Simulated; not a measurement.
# Single-point calculation, with input and output: BSiH4

- system: BSiH4, multiplicity 2
- method: HF/def2-TZVPP, UHF

The geometry was optimised with r2SCAN/def2-SVP.

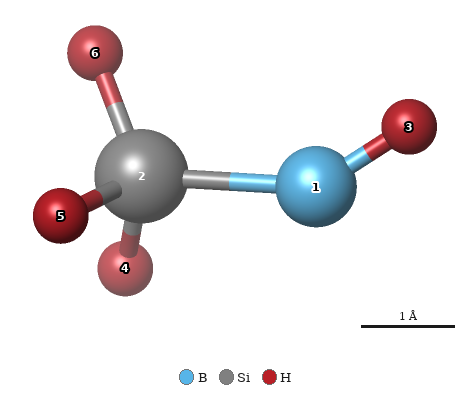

The input geometry (ball-and-stick view, seen at a tilt; atoms are numbered from 1 in the order of the input). Bond lengths as drawn: B–H 1.20 Å, B–Si 1.98 Å and H–Si 1.50 Å.

Summary:

| quantity | value |
| --- | --- |
| outcome | converged |
| total energy | −315.867521 hartree |
| basis functions | 129 |
| ⟨S²⟩ | 0.759 |
| SCF solution under orbital rotations | stable |
| hardware | 1 thread of Arm Neoverse V2, 112 GiB of memory available, shared host |
| wall time | 3.9 s |
| peak memory | 0.23 GiB |

The input:
```yaml
crystal:
  periodic: [false, false, false]
  atoms:
    - {symbol: B, position_ang: [0.078388, -1.133376, 0.194872]}
    - {symbol: Si, position_ang: [0.121796, 0.817343, -0.154236]}
    - {symbol: H, position_ang: [0.778074, -2.095389, 0.369502]}
    - {symbol: H, position_ang: [-0.623300, 1.063880, -1.431033]}
    - {symbol: H, position_ang: [-0.630942, 1.490163, 0.953414]}
    - {symbol: H, position_ang: [1.463184, 1.480079, -0.268419]}
basis:
  gaussian: {orbitals: def2-TZVPP}
magnetization: {spin_polarized: true, initial_magnetization: 1}
hamiltonian: {xc: hf}
```

Launched with:
```bash
dft run molecule.yaml --threads 1 --pin off --max-ram 3480MiB --events-out events.jsonl --progress --plain --runs-dir runs
```

What the program printed:
```
Functional definition: HF
  name "HF"
  exchange = exact_x
  correlation = 0
794 factors; their error is unknown
mean field evaluation 1: about -8593.5881 eV, gradient 9.8e0 eV
mean field evaluation 2: about -8594.8380 eV, gradient 3.6e0 eV
mean field evaluation 4: about -8595.0747 eV, gradient 3.9e-1 eV
mean field evaluation 8: about -8595.1929 eV, gradient 1.8e-1 eV
mean field evaluation 16: about -8594.7495 eV, gradient 3.6e0 eV
mean field evaluation 32: about -8594.9147 eV, gradient 7.4e-1 eV
mean field -8595.19311450 eV, -315.8675209265 hartree, gradient 2.4e-5 eV, S^2 0.758777; 2 other end points of the search recorded, 0 dependent functions left out
reference -8595.19311450 eV, -315.8675209265 hartree; 12, 11 occupied and 117, 118 virtual orbitals, 794 factors
Total energy: -8595.19311450 eV, -315.8675209265 hartree
```
